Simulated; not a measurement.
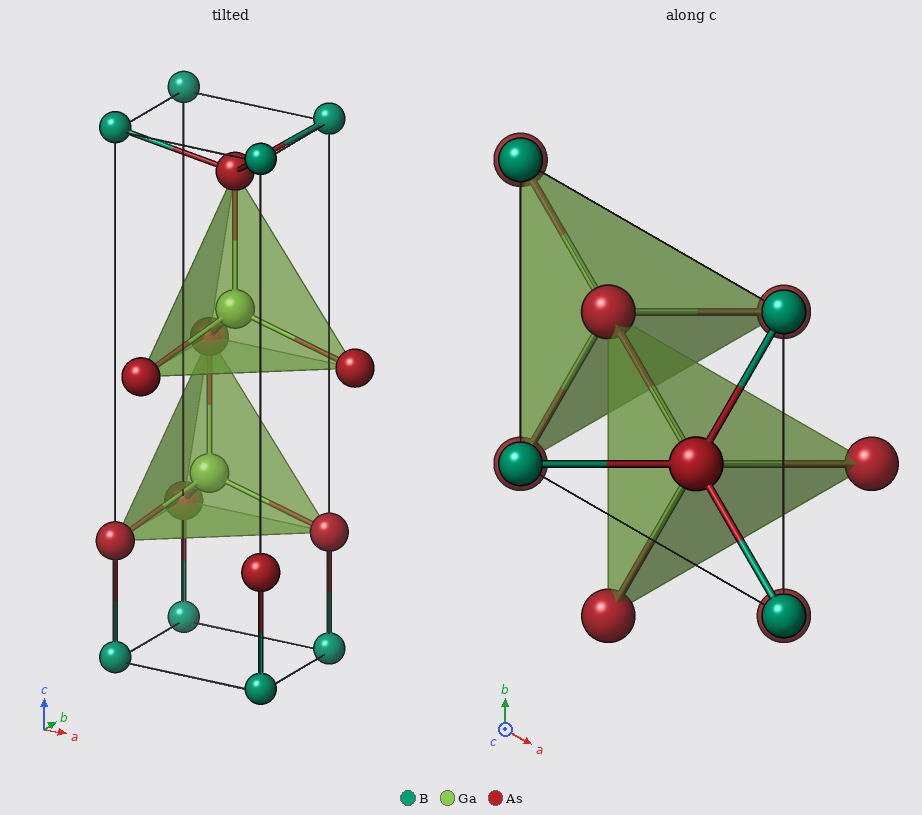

The figure gives a polyhedral picture of the atoms, viewed slightly off an axis and along the c axis. The wireframe shows the conventional unit cell. Some atoms of the next cells are drawn as well.

Ga2BAs3, space group P3m1 (No. 156), a = 3.809 Å, b = 3.809 Å, c = 9.414 Å, α = 90.00°, β = 90.00°, γ = 120.00°. It goes back to a structure type filled with these elements by a generator (whether the compound takes this form wasn't checked). Earlier steps of the study, as a rule a relaxation of our own, may have changed the cell and positions, so they can lie some per cent off the listed ones. A calculation with the program used it as input.

This one geometry was computed with an electronic-structure code (DFT, plane waves, PAW) at three levels of theory: PBE, r2SCAN and HSE06. It was relaxed beforehand with r2SCAN.

**Which level gives the highest pressure at this volume, and what does that say about its equilibrium volume?**

Highest: PBE (2.6 GPa), which points to the largest equilibrium volume. Lowest, with the smallest volume: r2SCAN (0.0 GPa) and HSE06 (0.2 GPa). Levels within 0.5 GPa of each other can't be told apart.

**How does the band gap change with the level of theory?**

PBE: a gap of 0.12 eV, direct; r2SCAN: a gap of 0.34 eV, direct; HSE06: a gap of 0.78 eV, direct.

**Collect the results in a table.**

| level | cutoff (eV) | k-mesh of the run's cell | gap (eV) | pressure (GPa) |
| --- | --- | --- | --- | --- |
| PBE | 420 | 12×12×4 | 0.12 | 2.6 |
| r2SCAN | 500 | 12×12×4 | 0.34 | 0.0 |
| HSE06 | 420 | 6×6×2 | 0.78 | 0.2 |

Gaps are taken on the k-mesh, the band path or extra points of each run.

Wall-clock times with 6 atoms in the input: PBE band structure, 13 s; r2SCAN single point, 23 s; HSE06 single point, 84 s. They ran on 4 threads of Arm Neoverse V2. Launch command: `dft run input.yaml --threads 4 --pin off --max-ram 6451MiB --backend cpu --events-out ev --progress --plain --runs-dir out`. The times give a sense of scale, and aren't a controlled comparison. The hosts were shared, so the times are rough. The program was a development build.
